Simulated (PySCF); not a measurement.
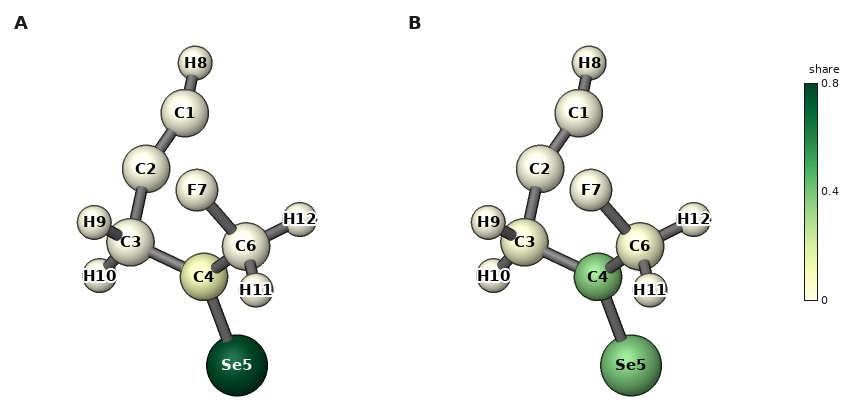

Each panel colours the atoms by their Löwdin share in one orbital (up to four of the largest shares; other atoms are shown as zero). Geometry: a distorted geometry made from a computed GFN2-xTB structure, not a minimum. Computed with ωB97X-D/def2-SVPD (PySCF 2.14.0).

The panels show the HOMO, LUMO, in some order. Which is which?

A: HOMO, −8.46 eV; Se5 0.77, C4 0.12
B: LUMO, −1.17 eV; Se5 0.39, C4 0.37, C6 0.05, C3 0.05

The TDDFT wB97X-D/def2-SVPD run behind this (12 atoms in its input) took 35 s of wall time on one thread of Arm Neoverse V2, with a peak memory of 0.93 GiB. The host was shared with other jobs, which can slow a run.
